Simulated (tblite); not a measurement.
## Run report: C7H13F, frequency calculation

System: C7H13F.
Method: GFN2-xTB harmonic vibrations, gas phase (tblite 0.8.0).

It belongs to a series of runs on one base structure; here: constitutional isomer.

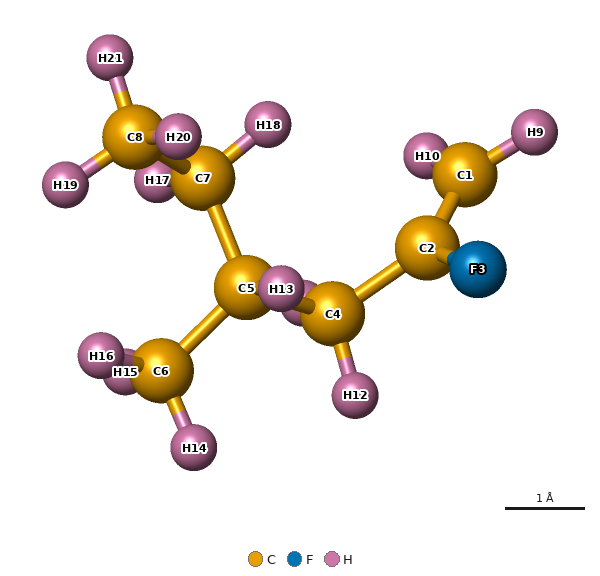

Figure 1. The structure as given in the input (ball-and-stick view, seen at an oblique angle; atoms are numbered from 1 in the order of the input).

### Input
```
{"job": {"kind": "ir", "xc": "GFN2-xTB", "basis": "xTB"}, "charge": 0, "multiplicity": 1}
C      2.379179    -1.774829    -0.410929
C      1.510078    -1.013411    -1.047725
F      0.867455    -1.516416    -2.132107
C      1.099548     0.386374    -0.736807
C     -0.362367     0.468111    -0.255312
C     -0.804723     1.928292    -0.221165
C     -0.505576    -0.200110     1.116258
C     -1.955982    -0.432589     1.523760
H      2.589015    -2.778207    -0.735303
H      2.903645    -1.407319     0.450015
H      1.764326     0.796468     0.023680
H      1.200421     0.980794    -1.648960
H     -0.987894    -0.071329    -0.974762
H     -0.702411     2.382180    -1.204521
H     -0.197039     2.493213     0.483160
H     -1.845503     2.009029     0.079097
H     -0.010262     0.418707     1.868529
H      0.007164    -1.164651     1.090952
H     -2.490430     0.506954     1.638361
H     -2.469097    -1.032297     0.774993
H     -1.998469    -0.962021     2.473016
```

The first line tells a small driver script what to run in tblite; the rest is the geometry in Å.

Machine: 1 CPU thread, shared host.

Launched with:
```bash
OMP_NUM_THREADS=1 python <driver script> task.json out
```

### Log
```
mode    cm-1     km/mol
  1      39.2      2.00
  2      58.8      0.25
  3      82.8      0.52
  4     145.1      0.83
  5     203.4      0.03
  6     234.1      0.19
  7     264.6      0.22
  8     318.5      0.08
  9     374.8      0.73
 10     410.4      0.59
 11     419.7      1.86
 12     479.7      6.34
 13     595.9      3.54
 14     723.7      4.07
 15     808.6      5.08
 16     845.4      6.47
 17     866.1     31.51
 18     876.5     36.46
 19     924.7     26.05
 20     945.9      1.59
 21     967.4      2.04
 22     993.4      5.25
 23    1031.8      8.59
 24    1090.3      2.10
 25    1101.2     14.20
 26    1146.3      5.14
 27    1162.2      4.80
 28    1205.9     14.99
 29    1233.1     77.53
 30    1266.7      0.52
 31    1278.3     14.25
 32    1311.0      2.73
 33    1343.2      6.67
 34    1361.7      0.60
 35    1381.0      4.31
 36    1414.0      3.02
 37    1418.2      0.91
 38    1456.5      3.80
 39    1490.6      0.59
 40    1500.7      1.74
 41    1502.0      1.78
 42    1506.3      4.40
 43    1514.6      1.13
 44    1731.8     94.82
 45    2938.7     17.77
 46    2964.7     24.03
 47    2965.9     40.50
 48    2979.5     27.23
 49    3003.6     28.91
 50    3026.8     30.41
 51    3031.8     72.32
 52    3032.4     32.10
 53    3034.0     50.02
 54    3043.1     19.63
 55    3053.6     48.23
 56    3131.9      2.83
 57    3172.0     18.42
```

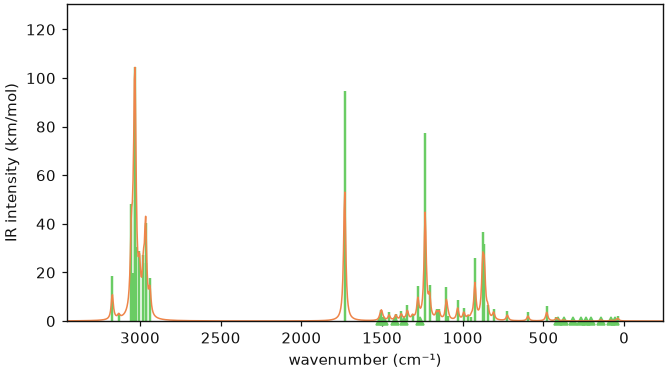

Figure 2. Harmonic infrared spectrum, unscaled: sticks (degenerate modes added up, dark ones marked on the axis) with a Lorentzian envelope of 16 cm⁻¹ full width, scaled to the tallest stick. 57 modes from 39 to 3172 cm⁻¹, none imaginary. The strongest line is at 3032 cm⁻¹ (104 km/mol).

### Key numbers

- outcome: converged
- total energy: −716.5605 eV
- zero-point energy: 114.9440 kcal/mol
- wall time: 2.3 s
- peak memory: 0.18 GiB

Hardware: one thread of AMD EPYC. The machine was shared with other jobs.
